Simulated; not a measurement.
**CH3BS···SiH4: density, localisation and related maps**

The calculation's input:

```
crystal:
  periodic: [false, false, false]
  atoms:
    - {symbol: B, position_ang: [-1.427128, 0.574845, -0.769951]}
    - {symbol: Si, position_ang: [1.984540, -0.723090, -0.178932]}
    - {symbol: S, position_ang: [-1.030738, 0.523179, -2.328701]}
    - {symbol: H, position_ang: [1.655017, 0.659197, 0.253753]}
    - {symbol: C, position_ang: [-1.798106, 0.621982, 0.706616]}
    - {symbol: H, position_ang: [0.826286, -1.610819, 0.098080]}
    - {symbol: H, position_ang: [2.303362, -0.740133, -1.625865]}
    - {symbol: H, position_ang: [3.156186, -1.204145, 0.599362]}
    - {symbol: H, position_ang: [-2.822133, 0.979789, 0.841187]}
    - {symbol: H, position_ang: [-1.720815, -0.372489, 1.154085]}
    - {symbol: H, position_ang: [-1.126569, 1.291686, 1.250367]}
basis:
  gaussian: {orbitals: def2-TZVPP}
hamiltonian: {xc: pbe0, dispersion: d4}
output: {orbitals: {seedname: orbitals}}
```

Command:

```sh
dft run in.yaml --threads 4 --pin off --events-out ev --progress --plain --max-ram 9574MiB
```

The product side of a reaction path; geometry: PBE0-D4/def2-TZVP.

Level of theory: RKS PBE0-D4/def2-TZVPP.

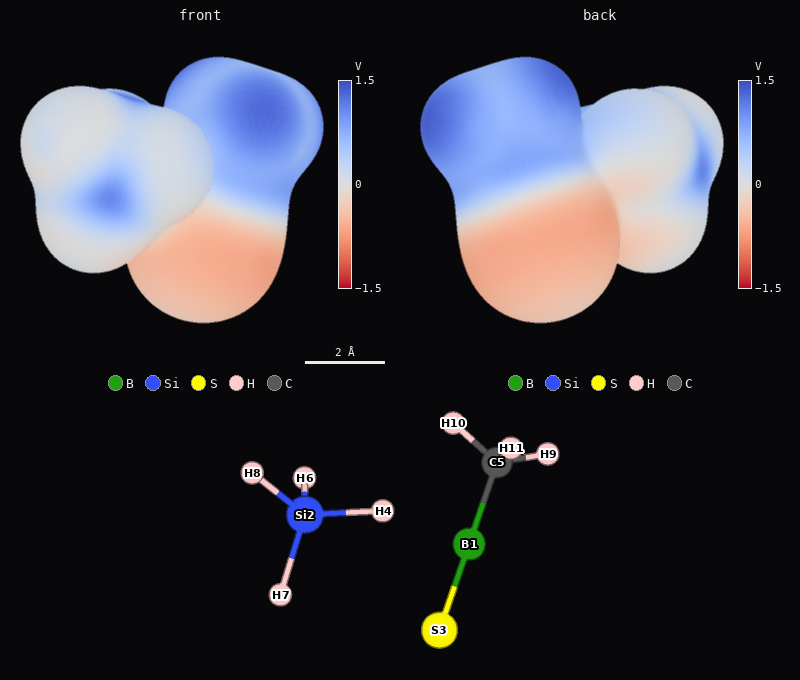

Figure 1. The molecular electrostatic potential painted on the density surface at 0.002 e/bohr³, seen from the front and from behind; the colour scale runs from red (negative) to blue (positive). The bare structure is drawn below in the same view.

Question: Which sites attract a positive test charge, and which a negative one?

Answer: A positive charge is drawn to the negative regions and a negative charge to the positive ones. The most negative region (about −0.6 V) lies over S3, the most positive (about +1.3 V) over H9, H10 and H11.

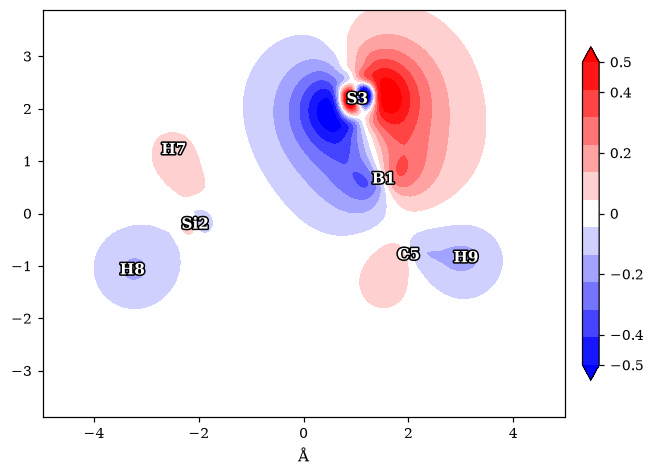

Figure 2. The HOMO on the plane of atoms H7, Si2 and H8 (values in Å⁻³ᐟ²; the overall sign is arbitrary).

Question: What is the character of this orbital?

Answer: By Hirshfeld shares it lies mainly on S3 (about 70 %) and B1 (about 20 %). Its energy is −7.99 eV.

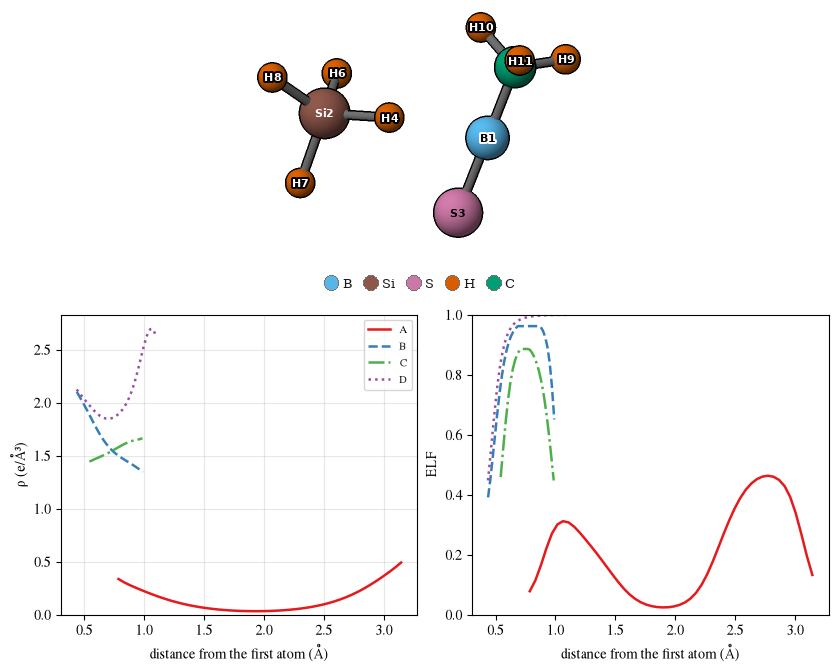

Figure 3. Electron density and electron localisation function along straight lines between neighbouring atoms. The curves leave out the atomic cores. The structure is drawn too.

Question: Which curve belongs to which contact (B–S, C–B, C–H and Si–B)? The first atom named is at distance zero.

Answer: Curve A: Si2···B1 (3.70 Å): the density falls to about 0.03 e/Å³ on the way; the ELF dips to about 0 between them (a non-bonded, intermolecular contact). Curve B: C–B (1.52 Å): ρ at the midpoint is about 1.5 e/Å³; the ELF peaks at about 0.95 between the atoms, as expected for localised, covalent bonding. Curve C: B–S (1.61 Å): ρ at the midpoint is about 1.6 e/Å³; the ELF peaks at about 0.90 between the atoms; localised, covalent bonding. Curve D: C–H (1.09 Å): ρ is about 2 e/Å³ halfway; the ELF climbs to about 1 towards the hydrogen, as it does in any bond to H; an ordinary covalent bond to hydrogen.

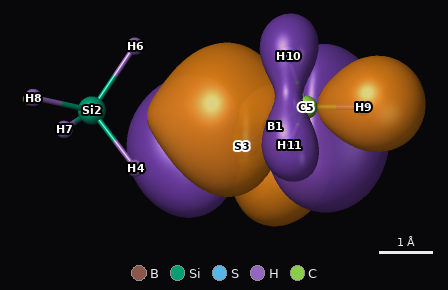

Figure 4. The LUMO at ±0.06 Å⁻³ᐟ² (orange and purple are the two phases), seen from one side.

Question: What is the character of this orbital?

Answer: It lies mainly on B1 (about 40 %), S3 (about 35 %) and C5 (about 10 %); π-antibonding (π*) across B1–S3. Its energy is −0.56 eV.

The PBE0-D4/def2-TZVPP run behind this (11 atoms in its input) took 1.4 s (wall time) on 4 threads of AMD EPYC 9R45. The host was shared, so the time is rough. The program was a development build.
